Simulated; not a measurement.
# Layer-resolved density of states of H/Mo(100)

The density of states of H/Mo(100), projected onto the atoms of each layer (PBE, 6 × 6 k-points in the plane). Symbols along the top name the layers, the dashed line is the Fermi level. The brightest or darkest 1 % of values share one colour.

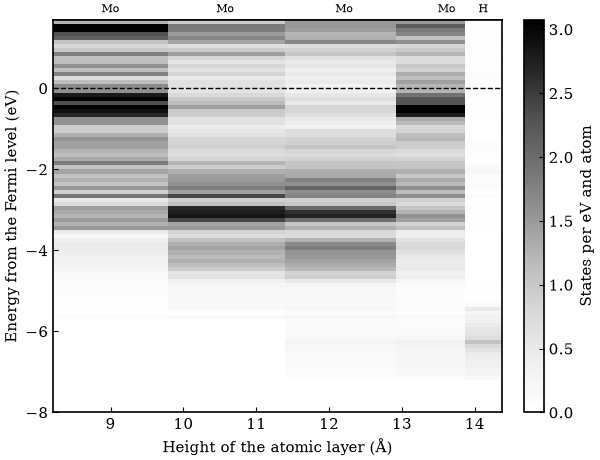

The filled H states in this window gather around −6.2 eV: 71 % of them lie within 0.75 eV of it. Within 1 eV of the Fermi level the Mo layer at 9.0 Å has the most states, 1.83 per eV and atom, and the H layer at 14.1 Å the fewest, 0.04. There is one H atom to 19.8 Å² of surface. H sits on the upper face alone, in hollows; whether it would rather sit elsewhere isn't told here. The lower face is bare. Only some of the empty bands were computed, so the map stops below the last of them and may lack states near its top.

Run time: 3.4 min on 4 threads of Arm Neoverse V1, shared host (relaxation of atoms and DOS, PBE, Mo8H, 18 atoms, k-mesh 6×6×1, cutoff 420 eV).
